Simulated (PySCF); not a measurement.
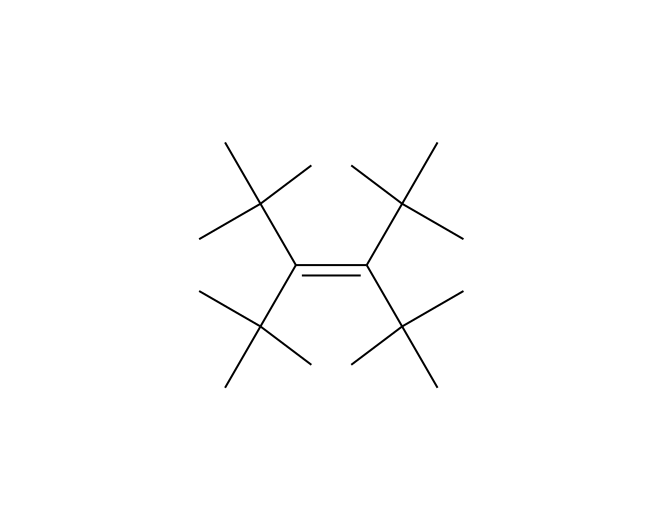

Computed geometry: GFN2-xTB optimisation. No frequency run is at hand to confirm it as a minimum. Method: BHandHLYP/6-31G*, gas phase (PySCF 2.14.0). Excitations: vertical, Tamm–Dancoff approximation.

Predict the main results.

The species is C18H36 (`CC(C)(C)C(=C(C(C)(C)C)C(C)(C)C)C(C)(C)C`).
- dipole moment: 0.05 D
- HOMO energy (Kohn–Sham orbital): −5.90 eV
- LUMO energy (Kohn–Sham orbital): 0.63 eV
- HOMO–LUMO gap: 6.53 eV
- mean static polarisability: 181.7 bohr³
- lowest vertical singlet excitation: 4.21 eV
- its oscillator strength: 0.141

The PySCF run behind this (54 atoms in its input) needed 2.6 min on one thread of Arm Neoverse N1, with a peak memory of 0.66 GiB. The host was shared, so the time is rough.
